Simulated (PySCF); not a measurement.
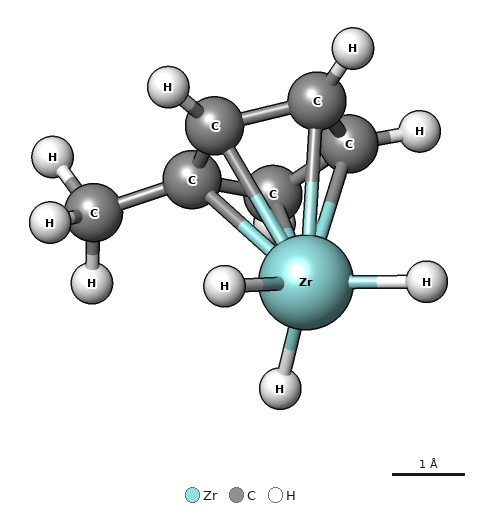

This is the input geometry for a relaxation of C₆H₁₀Zr. Style: ball-and-stick. Shown at a tilt.

The start comes from GFN2-xTB. Its atoms were then displaced at random by about 0.03 Å.

These are results of PySCF 2.14.0, density-fitted response routines, PBE0-D3(BJ)/def2-SVP geometry optimisation, gas phase, not measurements.

```xyz
17

Zr   -0.2468   -0.4996   -1.6670
C     0.3510    0.4814    0.5766
C     1.2074    1.6899    0.6724
C    -0.9478    0.5172    0.5777
C    -1.5143   -0.8475    0.5408
C    -0.3874   -1.6603    0.5738
C     0.8091   -0.8672    0.5922
H     2.2812    1.5185    0.2166
H     1.4365    1.9557    1.8075
H     0.8059    2.5596    0.2509
H    -1.6944    1.3830    0.7474
H    -2.5182   -1.1429    0.7166
H    -0.4779   -2.7212    0.6800
H     1.7495   -1.2007    0.7505
H     1.4192   -0.4336   -2.3042
H    -1.1402    1.1395   -2.3032
H    -1.1613   -1.8724   -2.3682
```

**What does the optimiser find from here?**

The energy falls by 1.364 eV in 10 geometry steps. H15 moves most after the best rigid fit: 0.32 Å. Largest moves by element: H 0.32 Å, Zr 0.14 Å, C 0.10 Å. Among the contacts that change: C2–C4 1.299 → 1.421 Å, Zr1–C5 2.569 → 2.460 Å, Zr1–H16 1.972 → 1.866 Å, Zr1–C4 2.562 → 2.472 Å. Bond angles that change, for instance: Zr1–C5–H12 130.3° → 117.5°, C5–C4–H11 116.6° → 126.2°, Zr1–C4–H11 127.1° → 119.6°.

The structure at the end:

```xyz
17

Zr   -0.3178   -0.4283   -1.5733
C     0.3687    0.4988    0.6220
C     1.2669    1.6915    0.6642
C    -1.0515    0.5153    0.5909
C    -1.5087   -0.8259    0.5421
C    -0.3796   -1.6764    0.5495
C     0.7792   -0.8602    0.5971
H     2.2306    1.4818    0.1790
H     1.4708    1.9818    1.7079
H     0.8076    2.5566    0.1642
H    -1.6757    1.4069    0.6045
H    -2.5480   -1.1482    0.4809
H    -0.4021   -2.7643    0.5031
H     1.8116   -1.2059    0.6107
H     1.4993   -0.4492   -1.9951
H    -1.1570    1.1764   -2.0227
H    -1.2230   -1.9512   -2.1648
```

After the run, drawn alike:

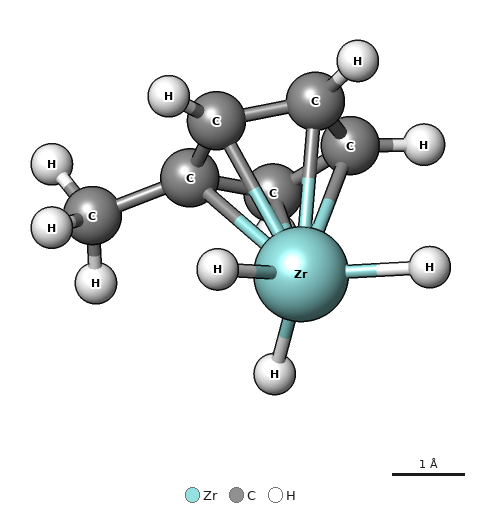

The PBE0-D3(BJ)/def2-SVP geometry optimisation behind this (17 atoms in its input) took 2.8 min of wall time on one thread of Arm Neoverse V1, with a peak memory of 0.7 GiB. The host was shared with other jobs, which can slow a run.
